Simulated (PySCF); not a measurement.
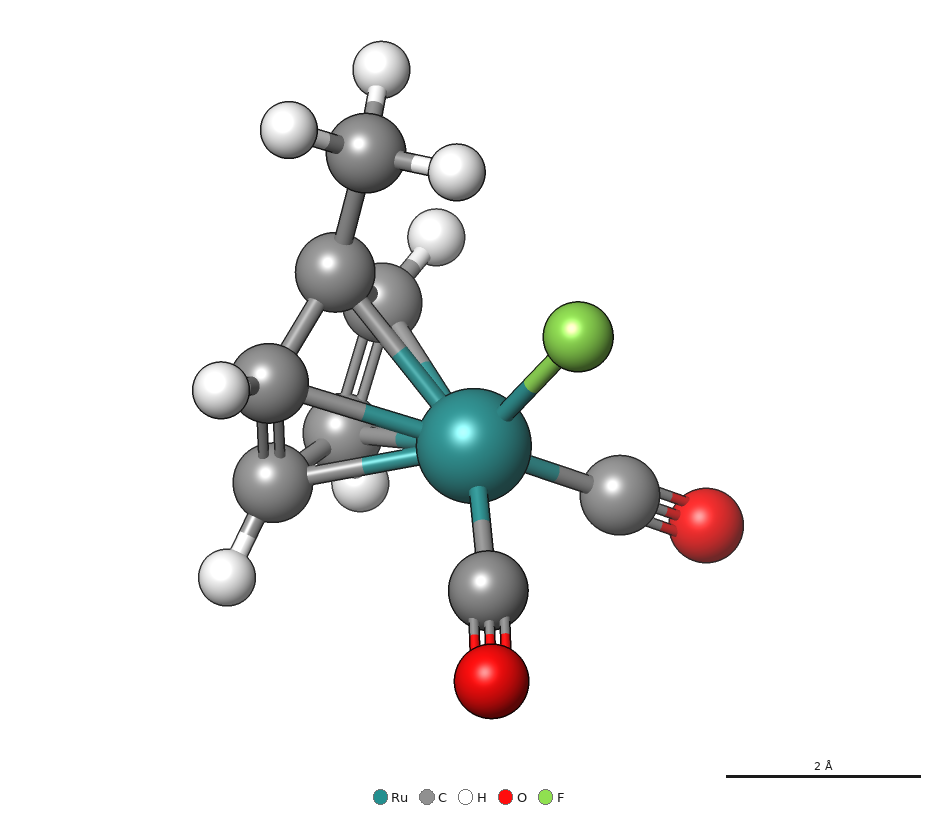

(Drawn from a calculation with PySCF.)

A ball-and-stick model of a molecule.

Charge 0, singlet.

Description:

Formula C8H7FO2Ru. As SMILES it reads `C[c-]12->[Ru+]345([F])(<-[C-]#[O+])(<-[C-]#[O+])<-[cH]([cH]->3[cH]->41)[cH]->52`. Coordination, clear cases only: 1 C tetrahedral; 2 C linear.

The PBE0-D3(BJ)/def2-SVP geometry optimisation behind this (19 atoms in its input) took 31 min of wall time on one thread of Intel Xeon at 2.5 GHz, with a peak memory of 1.2 GiB. The host was shared with other jobs, which can slow a run.
